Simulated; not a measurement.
# Layer-resolved density of states of 1T-HfSSe monolayer

The density of states of 1T-HfSSe monolayer, projected onto the atoms of each layer (PBE-D3(BJ), 48 × 48 k-points in the plane). Symbols along the top name the layers, the dashed line is the valence edge. The brightest or darkest 1 % of values share one colour.

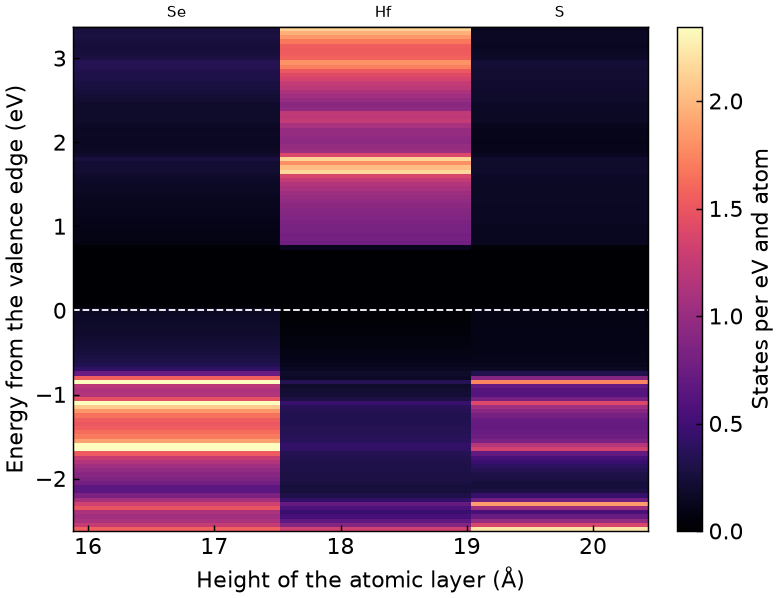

On this mesh of k-points the gap is 0.73 eV, and no layer has states in it. In the top 1 eV of the valence band the Se layer at 16.7 Å has the most states per atom (0.56 per eV), in the lowest 1 eV of the conduction band the Hf layer at 18.3 Å (0.98). Spin–orbit coupling is left out. The sheet is a model: the run doesn't tell whether it can be made.

Values given without a source come from calculations.

Measured cost: 1.7 min on 4 threads of Arm Neoverse V2, shared host (SCF, bands and DOS, PBE-D3(BJ), HfSeS, 3 atoms, k-mesh 48×48×1, cutoff 420 eV).
